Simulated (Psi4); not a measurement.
**r2SCAN/def2-SVP run of C4H10O (1-methoxypropane)**

Aim: the vertical ionisation energy of C4H10O (1-methoxypropane) at r2SCAN/def2-SVP, from 2 runs. 

The calculation is run with Psi4 1.11.

2 further runs of the same task are left out: 2 set aside as unsound or not needed.

## 1. Starting point

C4H10O has 15 atoms, charge 0, and is taken as a singlet. As SMILES, `CCCOC`. The coordinates come from a PBE0-D4/def2-TZVP relaxation. This is one conformer, not always the lowest.

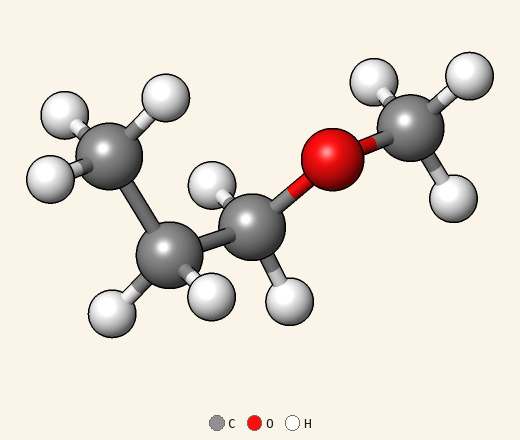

The structure, seen from a chosen angle (carbon grey, oxygen red, hydrogen white).

## 2. Energy and gradient at r2SCAN/def2-SVP

Contents of c4h10o.xyz:

```xyz
15
C4H10O
C     -1.590400    -0.737100    -1.038200
C     -0.374800    -1.300100    -0.322500
C      0.668700    -0.252100    -0.013200
O      0.125100     0.699600     0.865900
C      1.027900     1.722200     1.172200
H     -1.307900    -0.284600    -1.993300
H     -2.325800    -1.517900    -1.244000
H     -2.072400     0.033100    -0.434200
H      0.098500    -2.077200    -0.931700
H     -0.676600    -1.776600     0.615800
H      1.557900    -0.717300     0.440900
H      0.998400     0.242400    -0.942500
H      0.529400     2.412500     1.853400
H      1.931600     1.331000     1.661600
H      1.336500     2.272200     0.271500
```

Contents of run.py:

```python
import psi4

psi4.set_memory('1600 MB')
psi4.set_num_threads(1)
psi4.set_output_file('output.dat', False)

with open('c4h10o.xyz') as f:
    atoms = ''.join(f.readlines()[2:])
molecule = psi4.geometry('0 1\n' + atoms + 'symmetry c1')

options = {'reference': 'rks', 'puream': True, 'e_convergence': 1e-09, 'd_convergence': 1e-08, 'scf_type': 'pk', 'dft_radial_points': 99, 'dft_spherical_points': 590}
psi4.set_options(options)

e, wfn = psi4.gradient('r2scan/def2-SVP', return_wfn=True)
print('gradient / Eh bohr^-1')
print(e.np.round(6))
print(f'energy = {wfn.energy():.10f} Eh')
for k, v in sorted(psi4.core.scalar_variables().items()):
    print(f'{k:45s} {v:18.10f}')
```

The run is started by

```bash
$ python run.py
```

output.dat:

```text
[...]
  Running in c1 symmetry.
[...]
  Nuclear repulsion =  192.703048755829911
[...]
  Multiplicity = 1
[...]
  Nalpha       = 21
  Nbeta        = 21
[...]
    Number of basis functions: 120
[...]
   @RKS iter   1:  -232.86139300079714   -1.36431e-01   7.71421e-03 ADIIS/DIIS
[...]
   @RKS iter  12:  -233.33562085446417   -2.35900e-12   4.13737e-09 DIIS
[...]
    Orbital Energies [Eh]
    ---------------------
    Doubly Occupied:
       1A    -18.956111     2A    -10.086451     3A    -10.086006
       4A    -10.039890     5A    -10.030102     6A     -0.987580
       7A     -0.742452     8A     -0.659797     9A     -0.606537
      10A     -0.540642    11A     -0.460499    12A     -0.445694
      13A     -0.423606    14A     -0.394691    15A     -0.375807
      16A     -0.358934    17A     -0.320870    18A     -0.307188
      19A     -0.303590    20A     -0.278155    21A     -0.218062
[...]
  @RKS Final Energy:  -233.33562085446417
   => Energetics <=
    Nuclear Repulsion Energy =            192.7030487558299114
    One-Electron Energy =                -696.7127895664420976
    Two-Electron Energy =                 304.5594381791088949
    DFT Exchange-Correlation Energy =     -33.8853182229608834
    Empirical Dispersion Energy =           0.0000000000000000
    VV10 Nonlocal Energy =                  0.0000000000000000
    Total Energy =                       -233.3356208544641675
[...]
 Multipole Moments:
 ------------------------------------------------------------------------------------
     Multipole            Electronic (a.u.)      Nuclear  (a.u.)        Total (a.u.)
 ------------------------------------------------------------------------------------
 L = 1.  Multiply by 2.5417464519 to convert [e a0] to [Debye]
 Dipole X            :          0.1909119            0.2117323            0.4026443
 Dipole Y            :          0.6485433           -0.6186002            0.0299431
 Dipole Z            :          1.8759369           -2.0120321           -0.1360952
 Magnitude           :                                                    0.4260761
[...]
  -Total Gradient:
     Atom            X                  Y                   Z
    ------   -----------------  -----------------  -----------------
       1       -0.002065046051     0.001701315509    -0.001396537243
       2        0.000799867094    -0.003588980855     0.002024156314
       3        0.004249630293    -0.000439323976    -0.003115291722
       4        0.003261149178    -0.000005117397    -0.001034727169
       5        0.004503835367     0.004036053741     0.000950657214
       6       -0.001330328658    -0.002540862960     0.005196999800
       7        0.004190197120     0.004062385138     0.001255050666
       8        0.002328400128    -0.004476896075    -0.003543679582
       9       -0.002637843249     0.004535063533     0.003132644660
      10        0.001367839309     0.002613820629    -0.005446227527
      11       -0.005925423375     0.003023330357    -0.002096254443
      12       -0.002672554971    -0.002368683621     0.005938055912
[...]
```

Standard output:

```text
gradient / Eh bohr^-1
[[-2.065e-03  1.701e-03 -1.397e-03]
 [ 8.000e-04 -3.589e-03  2.024e-03]
 [ 4.250e-03 -4.390e-04 -3.115e-03]
 [ 3.261e-03 -5.000e-06 -1.035e-03]
 [ 4.504e-03  4.036e-03  9.510e-04]
 [-1.330e-03 -2.541e-03  5.197e-03]
 [ 4.190e-03  4.062e-03  1.255e-03]
 [ 2.328e-03 -4.477e-03 -3.544e-03]
 [-2.638e-03  4.535e-03  3.133e-03]
 [ 1.368e-03  2.614e-03 -5.446e-03]
 [-5.925e-03  3.023e-03 -2.096e-03]
 [-2.673e-03 -2.369e-03  5.938e-03]
 [ 2.305e-03 -4.265e-03 -3.890e-03]
 [-5.830e-03  1.490e-03 -2.836e-03]
 [-2.533e-03 -3.781e-03  4.855e-03]]
energy = -233.3356208545 Eh
CURRENT ENERGY                                   -233.3356208545
CURRENT REFERENCE ENERGY                         -233.3356208545
DD SOLVATION ENERGY                                 0.0000000000
DFT FUNCTIONAL TOTAL ENERGY                      -233.3356208545
DFT TOTAL ENERGY                                 -233.3356208545
DFT VV10 ENERGY                                     0.0000000000
DFT XC ENERGY                                     -33.8853182230
GRID ELECTRONS ALPHA                               21.0000010647
GRID ELECTRONS BETA                                21.0000010647
GRID ELECTRONS TOTAL                               42.0000021295
NUCLEAR REPULSION ENERGY                          192.7030487558
ONE-ELECTRON ENERGY                              -696.7127895664
PCM POLARIZATION ENERGY                             0.0000000000
PE ENERGY                                           0.0000000000
SCF ITERATION ENERGY                             -233.3356208545
SCF ITERATIONS                                     12.0000000000
SCF TOTAL ENERGY                                 -233.3356208545
TWO-ELECTRON ENERGY                               304.5594381791
XC GRID RADIAL POINTS                              99.0000000000
XC GRID SPHERICAL POINTS                          590.0000000000
XC GRID TOTAL POINTS                           817042.0000000000
```

It took 71 s on 1 thread of Intel Xeon 6975P-C (Granite Rapids), shared host; peak memory 0.78 GiB.

## 3. The doublet cation at the same level

c4h10o.xyz is that of step 2.

Contents of run.py:

```python
import numpy as np
from ase.calculators.psi4 import Psi4
from ase.io import read

a = read('c4h10o.xyz')
calc = Psi4(atoms=a, method='r2scan', basis='def2-SVP', memory='1600MB', num_threads=1, charge=1, multiplicity=2, label='psi4-calc', reference='uks')
calc.psi4.set_options({'puream': True, 'e_convergence': 1e-09, 'd_convergence': 1e-08, 'scf_type': 'pk', 'dft_radial_points': 99, 'dft_spherical_points': 590, 'maxiter': 200})
a.calc = calc

forces = a.get_forces()
print(f'energy: {a.get_potential_energy():.6f} eV')
print('forces / eV A^-1')
print(np.round(forces, 5))
```

The run is started by

```bash
$ python run.py
```

psi4-calc.dat, shortened:

```text
[...]
  Running in c1 symmetry.
[...]
  Nuclear repulsion =  192.703048755829911
[...]
  Multiplicity = 2
[...]
  Nalpha       = 21
  Nbeta        = 20
[...]
    Number of basis functions: 120
[...]
   @UKS iter   1:  -232.61192788431234    1.13034e-01   6.99195e-03 DIIS/ADIIS
[...]
   @UKS iter  16:  -232.98947621725995   -2.55795e-12   9.08075e-09 DIIS
[...]
   @S^2 Observed:                7.543701227E-01
[...]
  @UKS Final Energy:  -232.98947621725995
   => Energetics <=
    Nuclear Repulsion Energy =            192.7030487558299114
    One-Electron Energy =                -686.7681135046750569
    Two-Electron Energy =                 294.5976911023338971
    DFT Exchange-Correlation Energy =     -33.5221025707486930
    Empirical Dispersion Energy =           0.0000000000000000
    VV10 Nonlocal Energy =                  0.0000000000000000
    Total Energy =                       -232.9894762172599485
[...]
 Multipole Moments:
[...]
  -Total Gradient:
     Atom            X                  Y                   Z
    ------   -----------------  -----------------  -----------------
       1       -0.002368749024     0.002798489769     0.009141421059
       2       -0.003331434062    -0.003559786283    -0.006305768110
       3        0.036056604103     0.025522244347     0.008192476338
       4       -0.022992523548    -0.000079362126     0.008556444694
       5        0.010036832880    -0.020645817627    -0.017522954329
       6       -0.000217773500    -0.001655405817     0.005231575812
       7        0.002986218687     0.002694777917     0.000074837493
       8        0.003558939681    -0.006267682226    -0.007684671773
       9       -0.003448709603     0.003328563315     0.003889550068
      10        0.001326423370     0.002754570057    -0.005256409071
      11       -0.010922156110    -0.002791569939    -0.005289968456
      12       -0.006505332928    -0.007983153114     0.002759519431
[...]
```

The script printed:

```text
energy: -6339.966577 eV
forces / eV A^-1
[[ 0.12181 -0.1439  -0.47007]
 [ 0.17131  0.18305  0.32426]
 [-1.85411 -1.31241 -0.42127]
 [ 1.18232  0.00408 -0.43999]
 [-0.51611  1.06165  0.90107]
 [ 0.0112   0.08512 -0.26902]
 [-0.15356 -0.13857 -0.00385]
 [-0.18301  0.3223   0.39516]
 [ 0.17734 -0.17116 -0.20001]
 [-0.06821 -0.14165  0.2703 ]
 [ 0.56164  0.14355  0.27202]
 [ 0.33452  0.41051 -0.1419 ]
 [-0.15468  0.09338  0.17266]
 [ 0.25287 -0.29475 -0.01392]
 [ 0.11504 -0.10171 -0.37504]]
```

Wall time 2.1 min (1 thread of Intel Xeon 6975P-C (Granite Rapids), shared host); peak memory 0.8 GiB.

## 4. Summary of results

At r2SCAN/def2-SVP:

| quantity | value |
| --- | --- |
| singlet C4H10O: total energy | -233.33562 Eh |
| singlet C4H10O: dipole moment | 1.08 D |
| singlet C4H10O: HOMO energy | -5.93 eV |
| singlet C4H10O: LUMO energy | 1.67 eV |
| singlet C4H10O: HOMO–LUMO gap | 7.61 eV |
| singlet C4H10O: largest force on an atom | 0.359 eV/Å |
| doublet cation: total energy | -232.98948 Eh |
| doublet cation: HOMO energy (highest over α and β) | -13.14 eV |
| doublet cation: LUMO energy (lowest over α and β) | -12.68 eV |
| doublet cation: ⟨S²⟩ | 0.754 |
| doublet cation: largest force on an atom | 2.310 eV/Å |
| vertical ionisation energy (to the doublet cation) | 9.419 eV |

**Reading.** Removing an electron at fixed nuclei costs 9.42 eV (217 kcal/mol). The largest force (singlet C4H10O) is 0.36 eV/Å: the shape isn't a stationary point for this species at this level. The negative HOMO energy of the first species, 5.93 eV, lies 3.49 eV below that difference.
